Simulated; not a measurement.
# A bilayer of two BAsF₂ sheets of the chair type: two sheets slid over each other, part 2 of 4

A grid of calculations on a bilayer of two BAsF₂ sheets of the chair type (8 atoms in the cell), to see where the energy is lowest and how it rises around there.

DFT PBE+D3(BJ), scalar-relativistic, plane waves, PAW. The steps go on from the part before.

## (3) Coarse relaxation

File input.yaml:

```yaml
crystal:
  lattice:
    - [3.31499, 0.0, 0.0]
    - [-1.657495, 2.8708655533, 0.0]
    - [0.0, 0.0, 32.0]
  atoms:
    - { symbol: B, position: [0.3333333333, 0.6666666667, 0.5105729167] }
    - { symbol: As, position: [0.6666666667, 0.3333333333, 0.4894270833] }
    - { symbol: F, position: [0.3333333333, 0.6666666667, 0.5546354167] }
    - { symbol: F, position: [0.6666666667, 0.3333333333, 0.4344270833] }
  periodic: [true, true, false]
basis:
  ecutwfc: 420
kpoints:
  mp_grid: { grid: [9, 9, 1] }
hamiltonian:
  xc: pbe
  dispersion: d3bj
scf:
  occupations: { method: gaussian, width: 0.1 }
output:
  forces: true
  stress: true
  eigenvalues: true
relax:
  adjacent_minimum: "off"
  f_tol: 0.05
  max_steps: 80
  cell: { stress_2d_tol: 0.02 }
```

The run is started by

```console
dft run input.yaml --threads 1 --pin off --max-ram 3072MiB --backend cpu --events-out ev --progress --plain --runs-dir out
```

Standard output:

```text
Warning: RAYON_NUM_THREADS=1 ignored (pool sized by the plan → 1); use --threads N
Engine: dft, aarch64-unknown-linux-gnu
Pseudopotentials: kind: paw
Pseudopotential: B, paw, valence charge 3, recommended cutoff 420 eV (normal), B.paw
Pseudopotential: As, paw, valence charge 15, recommended cutoff 420 eV (normal), As.paw
Pseudopotential: F, paw, valence charge 7, recommended cutoff 420 eV (normal), F.paw
Functional definition: PBE
  parameter kappa = 0.804
  parameter beta = 0.06672455060314922
  exchange = pbe_x(kappa = kappa, mu = beta*pi^2/3)
  correlation = pbe_c(beta = beta)
Crystal: 4 atoms, lattice volume = 304.540 Å³
Basis set: ecut = 420 eV, 6035 PW (Γ), exchange–correlation on 48×48×432 points (8 copies of the dense FFT grid, shifted against one another)
Bands: 20, of which v1, the nominal top of the filled ones, is band 16 counted from 1 (15 counted from 0)
Symmetry: 6 space group operations
Space group: P3m1 (ITA 156), of the structure as read, at distance tolerance 6.7e-5 Å
k-points: 12 of 81 (time reversal used)
Non-local potential: B, projectors of the file, l = 0: 2, l = 1: 2, l = 2: 1
Non-local potential: As, projectors of the file, l = 0: 2, l = 1: 2, l = 2: 3, l = 3: 1
Non-local potential: F, projectors of the file, l = 0: 2, l = 1: 2, l = 2: 1
PAW form: soft (Blöchl's): semilocal exchange-correlation on the pseudo side does not see the compensation charge
PAW one-centre angular grid: B, 110 points (default); XC on 64 Gauss nodes
PAW one-centre angular grid: As, 590 points (default); XC on 64 Gauss nodes
PAW one-centre angular grid: F, 110 points (default); XC on 64 Gauss nodes
Initial density: superposition of atomic densities (neutral atoms: chi_scale 0, normalization atom), corrected by the library's trained network
Initial wavefunctions: pseudopotential atomic-orbital guess
Functional: x = pbe(κ = 0.804, μ = 0.2195149727645171), c = pbe(β = 0.06672455060314922)
SCF iter   1: F=—  HF=-6628.969861 eV  |F-HF|=—  |Δ(HF+E_count)|=         —  Δρ=3.57e-3  dr2=7.70e-2  ethr=1.77e-3  ⟨swp⟩=9.3  Hψ=1605  notcnv=0
preconditioner: auto → Resta (q_TF=auto, 1.874 Å⁻¹)  ε∞=1.6  [insulator: Δε(μ)=0.689 eV  Ē_g=11.388 eV  σ=0.100 eV  W_gap=1.00  n_scr=18 (ndim 8)  ℏωp=9.0 eV  f_vac=0.804  D(μ)=0.00/eV (n_scr^D=0)  ε∞_Penn≈1.6  vacuum switching on, ρ_ref=9.4e-3 e/Å³]
SCF iter   2: F=—  HF=-6628.964876 eV  |F-HF|=—  |Δ(HF+E_count)|=   4.99e-3  Δρ=3.69e-3  dr2=5.28e-2  ethr=2.41e-4  ⟨swp⟩=4.5  Hψ=677  notcnv=0
SCF iter   3: F=—  HF=-6628.956127 eV  |F-HF|=—  |Δ(HF+E_count)|=   8.75e-3  Δρ=8.61e-4  dr2=2.07e-3  ethr=1.65e-4  ⟨swp⟩=3.2  Hψ=477  notcnv=0
SCF iter   4: F=—  HF=-6628.957075 eV  |F-HF|=—  |Δ(HF+E_count)|=   9.48e-4  Δρ=2.79e-4  dr2=2.02e-4  ethr=6.46e-6  ⟨swp⟩=3.2  Hψ=544  notcnv=0
SCF iter   5: F=—  HF=-6628.957368 eV  |F-HF|=—  |Δ(HF+E_count)|=   2.93e-4  Δρ=9.01e-5  dr2=2.46e-5  ethr=6.30e-7  ⟨swp⟩=3.2  Hψ=475  notcnv=0
SCF iter   6: F=—  HF=-6628.957449 eV  |F-HF|=—  |Δ(HF+E_count)|=   8.16e-5  Δρ=3.59e-5  dr2=3.46e-6  ethr=7.67e-8  ⟨swp⟩=2.2  Hψ=453  notcnv=0
SCF iter   7: F=—  HF=-6628.957451 eV  |F-HF|=—  |Δ(HF+E_count)|=   1.36e-6  Δρ=1.14e-5  dr2=2.83e-7  ethr=1.08e-8  ⟨swp⟩=3.7  Hψ=481  notcnv=0
iter 8 did not close the SCF: its close was put off until two iterations running show no level that it waits for move by more than its bar (scf_convergence_deferred on its scf_iter line)
SCF iter   8: F=-6628.957451 eV  HF=-6628.957451 eV  |F-HF|=1.38e-7  |Δ(HF+E_count)|=   3.67e-7  Δρ=4.11e-6  dr2=3.29e-8  ethr=3.13e-10  ⟨swp⟩=13.8  Hψ=1459  notcnv=0
SCF iter   9: F=-6628.957451 eV  HF=-6628.957451 eV  |F-HF|=2.26e-8  |Δ(HF+E_count)|=   1.28e-7  Δρ=9.81e-7  dr2=1.44e-9  ethr=1.03e-10  ⟨swp⟩=4.7  Hψ=1001  notcnv=0
SCF 1 converged in 9 iterations: F = -6628.957451 eV  dr2 = 1.44e-9
relax step   1: F+E_penalty+E_count = -6628.95745123 eV  Δ(F+E_penalty+E_count) = +0.000e0 eV  max|allowed force component| = 8.373e-1 eV/Å  Δτ_max = 0.0000 Å  P = +5.356 N/m  Ω = 304.540 Å³  fix = [c, alpha, beta]  reactions: c +0.000 N/m  (9 SCF iters, dr2 threshold 1.00e-7 eV, accepted)
Crystal: 4 atoms, lattice volume = 324.884 Å³
Basis set: ecut = 420 eV, 6347 PW (Γ), exchange–correlation on 48×48×432 points (8 copies of the dense FFT grid, shifted against one another)
Initial density: handed on by an earlier stage of this run
Initial wavefunctions: those handed on with the density
iter 1 solved again at ethr=3.14e-4 eV; its pass at ethr=3.10e-3 eV (dr2=1.01e-1 eV) is discarded
SCF iter   1: F=—  HF=-6629.090784 eV  |F-HF|=—  |Δ(HF+E_count)|=         —  Δρ=8.27e-3  dr2=1.01e-1  ethr=3.14e-4  ⟨swp⟩=2.0  Hψ=1776  notcnv=0
preconditioner: auto → Resta (q_TF=auto, 1.854 Å⁻¹)  ε∞=1.6  [insulator: Δε(μ)=0.844 eV  Ē_g=11.344 eV  σ=0.100 eV  W_gap=1.00  n_scr=18 (ndim 8)  ℏωp=8.7 eV  f_vac=0.811  D(μ)=0.00/eV (n_scr^D=0)  ε∞_Penn≈1.6  vacuum switching on, ρ_ref=9.3e-3 e/Å³]
SCF iter   2: F=—  HF=-6629.075443 eV  |F-HF|=—  |Δ(HF+E_count)|=   1.53e-2  Δρ=4.23e-3  dr2=3.33e-2  ethr=3.14e-4  ⟨swp⟩=3.8  Hψ=485  notcnv=0
SCF iter   3: F=—  HF=-6629.072058 eV  |F-HF|=—  |Δ(HF+E_count)|=   3.38e-3  Δρ=2.30e-3  dr2=7.49e-3  ethr=1.04e-4  ⟨swp⟩=2.3  Hψ=484  notcnv=0
SCF iter   4: F=—  HF=-6629.071837 eV  |F-HF|=—  |Δ(HF+E_count)|=   2.22e-4  Δρ=1.11e-3  dr2=1.19e-3  ethr=2.34e-5  ⟨swp⟩=2.2  Hψ=363  notcnv=0
SCF iter   5: F=—  HF=-6629.071882 eV  |F-HF|=—  |Δ(HF+E_count)|=   4.49e-5  Δρ=3.41e-4  dr2=1.20e-4  ethr=3.71e-6  ⟨swp⟩=3.1  Hψ=416  notcnv=0
SCF iter   6: F=—  HF=-6629.071927 eV  |F-HF|=—  |Δ(HF+E_count)|=   4.49e-5  Δρ=7.21e-5  dr2=6.08e-6  ethr=3.76e-7  ⟨swp⟩=2.5  Hψ=373  notcnv=0
SCF iter   7: F=—  HF=-6629.071932 eV  |F-HF|=—  |Δ(HF+E_count)|=   5.36e-6  Δρ=1.39e-5  dr2=4.31e-7  ethr=1.90e-8  ⟨swp⟩=3.4  Hψ=533  notcnv=0
SCF iter   8: F=-6629.071933 eV  HF=-6629.071933 eV  |F-HF|=3.60e-8  |Δ(HF+E_count)|=   6.39e-7  Δρ=3.46e-6  dr2=2.32e-8  ethr=1.25e-9  ⟨swp⟩=12.1  Hψ=1380  notcnv=0
SCF 2 converged in 8 iterations: F = -6629.071933 eV  dr2 = 2.32e-8
relax step   2: F+E_penalty+E_count = -6629.07193258 eV  Δ(F+E_penalty+E_count) = -1.145e-1 eV  max|allowed force component| = 7.394e-1 eV/Å  Δτ_max = 0.0565 Å  P = +1.752 N/m  Ω = 324.884 Å³  energy of the carried Pulay correction = -1.267e-2 eV  fix = [c, alpha, beta]  reactions: c +0.000 N/m  (8 SCF iters, dr2 threshold 4.00e-7 eV, accepted)
Crystal: 4 atoms, lattice volume = 333.552 Å³
Basis set: ecut = 420 eV, 6497 PW (Γ), exchange–correlation on 48×48×432 points (8 copies of the dense FFT grid, shifted against one another)
iter 1 solved again at ethr=6.32e-5 eV; its pass at ethr=3.10e-3 eV (dr2=2.02e-2 eV) is discarded
SCF iter   1: F=—  HF=-6629.099088 eV  |F-HF|=—  |Δ(HF+E_count)|=         —  Δρ=3.82e-3  dr2=2.04e-2  ethr=6.32e-5  ⟨swp⟩=1.9  Hψ=1744  notcnv=0
preconditioner: auto → Resta (q_TF=auto, 1.846 Å⁻¹)  ε∞=1.6  [insulator: Δε(μ)=0.980 eV  Ē_g=11.092 eV  σ=0.100 eV  W_gap=1.00  n_scr=18 (ndim 8)  ℏωp=8.6 eV  f_vac=0.809  D(μ)=0.00/eV (n_scr^D=0)  ε∞_Penn≈1.6  vacuum switching on, ρ_ref=8.9e-3 e/Å³]
SCF iter   2: F=—  HF=-6629.094942 eV  |F-HF|=—  |Δ(HF+E_count)|=   4.15e-3  Δρ=1.69e-3  dr2=2.69e-3  ethr=6.32e-5  ⟨swp⟩=2.8  Hψ=434  notcnv=0
SCF iter   3: F=—  HF=-6629.095227 eV  |F-HF|=—  |Δ(HF+E_count)|=   2.85e-4  Δρ=7.49e-4  dr2=9.08e-4  ethr=8.42e-6  ⟨swp⟩=2.9  Hψ=440  notcnv=0
SCF iter   4: F=—  HF=-6629.095233 eV  |F-HF|=—  |Δ(HF+E_count)|=   5.67e-6  Δρ=3.18e-4  dr2=2.21e-4  ethr=2.84e-6  ⟨swp⟩=2.4  Hψ=376  notcnv=0
SCF iter   5: F=—  HF=-6629.095254 eV  |F-HF|=—  |Δ(HF+E_count)|=   2.05e-5  Δρ=1.14e-4  dr2=3.81e-5  ethr=6.91e-7  ⟨swp⟩=2.8  Hψ=362  notcnv=0
SCF iter   6: F=—  HF=-6629.095253 eV  |F-HF|=—  |Δ(HF+E_count)|=   5.12e-7  Δρ=2.53e-5  dr2=9.87e-7  ethr=1.19e-7  ⟨swp⟩=2.4  Hψ=372  notcnv=0
SCF iter   7: F=-6629.095254 eV  HF=-6629.095254 eV  |F-HF|=2.01e-7  |Δ(HF+E_count)|=   7.19e-7  Δρ=1.19e-5  dr2=1.68e-7  ethr=1.25e-9  ⟨swp⟩=11.4  Hψ=1481  notcnv=0
the search or the solves at the SCF's close seem to have found levels that the self-consistency loop had missed (the run counts 1). By its estimate they hold under 1e-12 electrons; where the run keeps them, the occupations were computed again with them
SCF 3 converged in 7 iterations: F = -6629.095254 eV  dr2 = 1.68e-7
relax step   3: F+E_penalty+E_count = -6629.09525391 eV  Δ(F+E_penalty+E_count) = -2.332e-2 eV  max|allowed force component| = 4.082e-1 eV/Å  Δτ_max = 0.0267 Å  P = -0.208 N/m  Ω = 333.552 Å³  energy of the carried Pulay correction = -1.783e-2 eV  fix = [c, alpha, beta]  reactions: c -0.000 N/m  (7 SCF iters, dr2 threshold 4.00e-7 eV, accepted)
[... from here on, the SCF cycles and remarks between the steps are left out ...]
relax step   4: F+E_penalty+E_count = -6629.09776183 eV  Δ(F+E_penalty+E_count) = -2.508e-3 eV  max|allowed force component| = 1.653e-1 eV/Å  Δτ_max = 0.0070 Å  P = -0.057 N/m  Ω = 333.043 Å³  energy of the carried Pulay correction = -1.753e-2 eV  fix = [c, alpha, beta]  reactions: c -0.000 N/m  (6 SCF iters, dr2 threshold 4.00e-7 eV, accepted)
relax step   5: F+E_penalty+E_count = -6629.09837862 eV  Δ(F+E_penalty+E_count) = -6.168e-4 eV  max|allowed force component| = 2.121e-2 eV/Å  Δτ_max = 0.0029 Å  P = +0.003 N/m  Ω = 332.792 Å³  energy of the carried Pulay correction = -1.738e-2 eV  fix = [c, alpha, beta]  reactions: c +0.000 N/m  (5 SCF iters, dr2 threshold 4.00e-7 eV, accepted)
relax step   6: F+E_penalty+E_count = -6629.13232361 eV  Δ(F+E_penalty+E_count) = -3.394e-2 eV  max|allowed force component| = 2.135e-2 eV/Å  Δτ_max = 0.0000 Å  P = +0.685 N/m  Ω = 332.792 Å³  fix = [c, alpha, beta]  reactions: c +0.000 N/m  stress off target by 6.85e-1 N/m on what of the cell is left free  SCF on the basis re-selected at this cell (its energy is not comparable with the rows above)  (10 SCF iters)
relax step   7: F+E_penalty+E_count = -6629.13313943 eV  Δ(F+E_penalty+E_count) = -8.158e-4 eV  max|allowed force component| = 1.069e-2 eV/Å  Δτ_max = 0.0018 Å  P = +0.175 N/m  Ω = 336.500 Å³  energy of the carried Pulay correction = -2.269e-3 eV  fix = [c, alpha, beta]  reactions: c +0.000 N/m  (6 SCF iters, dr2 threshold 4.00e-7 eV, accepted)
relax step   8: F+E_penalty+E_count = -6629.13246284 eV  Δ(F+E_penalty+E_count) = +6.766e-4 eV  max|allowed force component| = 2.318e-2 eV/Å  Δτ_max = 0.0011 Å  P = -0.002 N/m  Ω = 337.879 Å³  energy of the carried Pulay correction = -3.171e-3 eV  fix = [c, alpha, beta]  reactions: c -0.000 N/m  (6 SCF iters, dr2 threshold 4.00e-8 eV, accepted)
relax step   9: F+E_penalty+E_count = -6629.13584731 eV  Δ(F+E_penalty+E_count) = -3.384e-3 eV  max|allowed force component| = 2.314e-2 eV/Å  Δτ_max = 0.0000 Å  P = +0.024 N/m  Ω = 337.879 Å³  fix = [c, alpha, beta]  reactions: c +0.000 N/m  stress off target by 2.43e-2 N/m on what of the cell is left free  SCF on the basis re-selected at this cell (its energy is not comparable with the rows above)  (8 SCF iters)
relax step  10: F+E_penalty+E_count = -6629.13576152 eV  Δ(F+E_penalty+E_count) = +8.580e-5 eV  max|allowed force component| = 7.381e-4 eV/Å  Δτ_max = 0.0006 Å  P = +0.001 N/m  Ω = 338.052 Å³  energy of the carried Pulay correction = -9.856e-5 eV  fix = [c, alpha, beta]  reactions: c +0.000 N/m  (6 SCF iters, dr2 threshold 7.71e-10 eV, accepted)
iter 1 solved again at ethr=4.97e-7 eV; its pass at ethr=3.10e-3 eV (dr2=1.59e-4 eV) is discarded
SCF iter   1: F=—  HF=-6629.135706 eV  |F-HF|=—  |Δ(HF+E_count)|=         —  Δρ=4.98e-6  dr2=5.61e-9  ethr=4.97e-7  ⟨swp⟩=5.2  Hψ=2496  notcnv=0
eigensolver tolerance schedule: the retry pair's looser diagonalisation over-reported the residual by 28346.98 of it (diagonalisation noise at an unbounded share of the residual, at the tolerance the schedule requests for it); recorded, not acted on — ethr = c·dr2/N_el stays at c = 1.0e-1
SCF iter   2: F=—  HF=-6629.135792 eV  |F-HF|=—  |Δ(HF+E_count)|=   8.60e-5  Δρ=2.71e-6  dr2=6.48e-9  ethr=1.75e-11  ⟨swp⟩=5.2  Hψ=849  notcnv=0
SCF iter   3: F=—  HF=-6629.135797 eV  |F-HF|=—  |Δ(HF+E_count)|=   4.69e-6  Δρ=1.93e-6  dr2=5.46e-10  ethr=1.75e-11  ⟨swp⟩=2.2  Hψ=373  notcnv=0
SCF iter   4: F=—  HF=-6629.135807 eV  |F-HF|=—  |Δ(HF+E_count)|=   9.68e-6  Δρ=8.64e-7  dr2=1.71e-10  ethr=1.71e-12  ⟨swp⟩=2.8  Hψ=481  notcnv=0
SCF iter   5: F=—  HF=-6629.135812 eV  |F-HF|=—  |Δ(HF+E_count)|=   4.72e-6  Δρ=1.57e-7  dr2=7.22e-11  ethr=1.00e-12  ⟨swp⟩=3.6  Hψ=484  notcnv=0
SCF iter   6: F=—  HF=-6629.135812 eV  |F-HF|=—  |Δ(HF+E_count)|=   3.50e-8  Δρ=6.24e-8  dr2=8.24e-12  ethr=1.00e-12  ⟨swp⟩=1.1  Hψ=241  notcnv=0
SCF iter   7: F=-6629.135812 eV  HF=-6629.135812 eV  |F-HF|=3.09e-11  |Δ(HF+E_count)|=   4.53e-8  Δρ=2.21e-8  dr2=6.36e-13  ethr=1.00e-12  ⟨swp⟩=12.7  Hψ=1543  notcnv=0
SCF 11 converged in 7 iterations: F = -6629.135812 eV  dr2 = 6.36e-13
relax step  11: F+E_penalty+E_count = -6629.13581159 eV  Δ(F+E_penalty+E_count) = -5.007e-5 eV  max|allowed force component| = 7.136e-4 eV/Å  Δτ_max = 0.0000 Å  P = +0.001 N/m  Ω = 338.052 Å³  fix = [c, alpha, beta]  reactions: c +0.000 N/m  stress off target by 1.06e-3 N/m on what of the cell is left free  SCF on the basis re-selected at this cell (its energy is not comparable with the rows above)  (7 SCF iters)
basis re-selected at this cell: Δ(F+E_penalty+E_count) = -5.007e-5 eV, ΔP = +0.001 N/m vs the last step (what re-selecting the basis moved, of the pressure what is left beyond the Pulay correction that the steps carried, after the strain that the cell walked since its last selection, with what the two solves' SCF thresholds leave and, on support functions, any second-order correction that the steps lacked; it is no measure of the basis error at this ecutwfc). This SCF's stress stands 1.06e-3 N/m from its target on what of the cell is left free (relax.cell.stress_2d_tol is 2.00e-2 N/m) and its largest allowed force component is 7.14e-4 eV/Å (relax.f_tol is 5.00e-2 eV/Å): within both
SCF converged after 7 iterations
Free energy (F): -6629.135812 eV
Harris-Foulkes:  -6629.135812 eV  (|F-HF|=3.09e-11)
Internal energy: -6629.135812 eV  (E = F + TS)
E sigma→0 (E₀):  -6629.135812 eV
Fermi energy:    -6.315466 eV
--- Per-component energies (eV) ---
  E_band       = -778.746364
  E_kinetic    = 561.719227
  E_local      = -60151.117516  (includes V_loc(G=0)·N_el)
  E_nonlocal   = -510.900241
  E_hartree    = 29772.745837
  E_xc         = -268.749323
  E_vxc        = -319.087884  (∫ρ·V_xc dr)
  E_paw        = -2316.047724  (= ΣΔE_a)
  E_vpaw       = 95.144205  (= ΣTr[D̂ρ^β])
  E_aug_tail   = 0.004143  (compensation charges beyond the density's cutoff)
  E_ewald      = 26283.590571
  E_disp       = -0.380787  (pairwise vdW)
  E_smearing   = -0.000000  (= −TS)
  E_closure    = -0.000000  (closes the sum)
  Σ components = -6629.135812   (vs F -6629.135812, Δ=0.00e0)
--- Forces (eV/Å), atoms counted from 1 ---
  atom   1  B      0.00000000    -0.00000000    -0.00013136
  atom   2  As     0.00000000     0.00000000     0.00071360
  atom   3  F      0.00000000    -0.00000000    -0.00014802
  atom   4  F      0.00000000     0.00000000    -0.00043428
  max |Σ_I F_I| component: 6.58e-8 eV/Å
--- 2D stress c σ (N/m, compression-positive) ---
        0.001062      -0.000000       0.000000
       -0.000000       0.001062      -0.000000
        0.000000      -0.000000       0.000000
  P = ½ c Tr σ = 0.0011 N/m
--- Band table (eV; the first three rows and the last of 12) ---
  k-point 0: bands = ["-42.9795", "-42.8538", "-42.8538", "-42.6913", "-42.6913", "-31.6299", "-30.7463", "-19.7336", "-14.5697", "-12.6376", "-12.0976", "-12.0976", "-11.1416", "-11.1416", "-6.8192", "-6.8192", "-5.8186", "-2.7610", "-1.9766", "-1.9766"]
  k-point 1: bands = ["-42.9790", "-42.8541", "-42.8539", "-42.6913", "-42.6904", "-31.6213", "-30.7379", "-19.6049", "-14.5659", "-12.7316", "-12.1623", "-12.1450", "-11.2239", "-11.1610", "-7.8273", "-7.0847", "-5.3497", "-2.6025", "-1.6268", "-1.3903"]
  k-point 2: bands = ["-42.9778", "-42.8550", "-42.8541", "-42.6912", "-42.6880", "-31.5995", "-30.7166", "-19.2329", "-14.5927", "-12.9952", "-12.4014", "-12.2668", "-11.3710", "-11.2096", "-9.2245", "-7.5883", "-4.7657", "-3.0065", "-0.3952", "-0.0184"]
  k-point 11: bands = ["-42.9750", "-42.8559", "-42.8558", "-42.6876", "-42.6855", "-31.5469", "-30.6651", "-17.7578", "-15.2354", "-13.4718", "-13.2284", "-12.8623", "-11.7120", "-11.1661", "-10.7310", "-9.6365", "-2.7177", "0.2635", "0.3507", "0.5972"]
--- Relaxed structure (8 steps of the walk, 8 accepted, 3 SCFs on fresh bases) ---
  F+E_penalty+E_count = -6629.13581159 eV   max|allowed force component| = 7.136e-4 eV/Å   (the final SCF, on the basis selected at the relaxed cell)
  cell:  # Å, volume = 338.0518 Å³
    - [3.4926200868754815, 2.0244159130206386e-33, -3.3869338213500226e-81]
    - [-1.7463100434377408, 3.0246977210019805, 6.615295301515467e-81]
    - [-3.269448242167788e-80, 5.4860983763621355e-80, 32.0]
  atoms:
    - { symbol: B, position: [0.33333333333333326, 0.6666666666666666, 0.5100569578256047] }
    - { symbol: As, position: [0.6666666666666667, 0.3333333333333333, 0.4902305212039598] }
    - { symbol: F, position: [0.33333333333333326, 0.6666666666666666, 0.5532199867002789] }
    - { symbol: F, position: [0.6666666666666667, 0.3333333333333333, 0.43555503427015674] }
```

It took 3.9 min on 1 thread of Arm Neoverse N1, shared host; peak memory 0.47 GiB.

The steps of the relaxation:

```
step  energy from step 1 (eV/cell)  largest force component (eV/Å)  pressure (GPa)  volume (Å³)
   1                        0.0000                          0.8373             n/a       304.54
   2                       -0.1145                          0.7394             n/a       324.88
   3                       -0.1378                          0.4082             n/a       333.55
   4                       -0.1403                          0.1653             n/a       333.04
   5                       -0.1409                          0.0212             n/a       332.79
   6                       -0.1749                          0.0213             n/a       332.79
   7                       -0.1757                          0.0107             n/a       336.50
   8                       -0.1750                          0.0232             n/a       337.88
   9                       -0.1784                          0.0231             n/a       337.88
  10                       -0.1783                          0.0007             n/a       338.05
  11                       -0.1784                          0.0007             n/a       338.05
```

Step 1 is the start. Steps 6, 9, 11 each repeat the geometry before them on a plane-wave basis chosen anew, so the energy can jump there without any move.

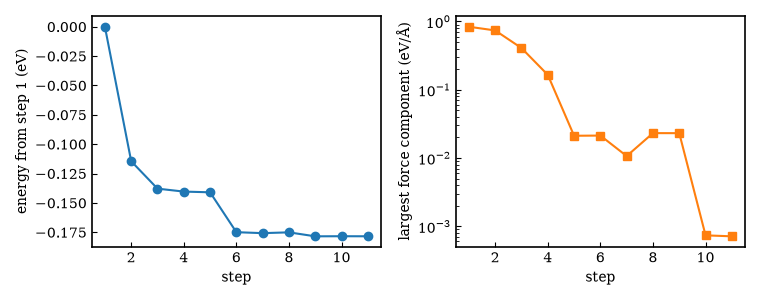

Energy and largest force along the relaxation.

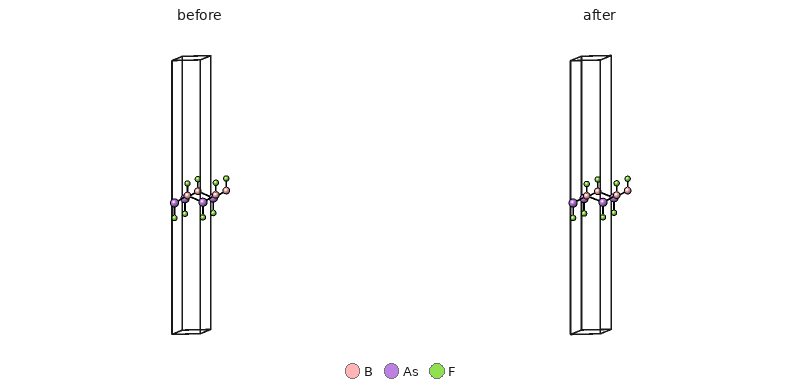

The structure before (left) and after (right) the relaxation, drawn at the same scale.

|  | before | after | change |
| --- | --- | --- | --- |
| a (Å) | 3.315 | 3.493 | +5.4 % |
| b (Å) | 3.315 | 3.493 | +5.4 % |
| shortest distance (Å) | 1.410 | 1.381 | -2.0 % |
| space group (0.01 Å) | P3m1 | P3m1 | same |

Forces and stress were held to the start's 6 operations: a distortion of lower symmetry was not tested.

(Part 2 of 4 ends here.)
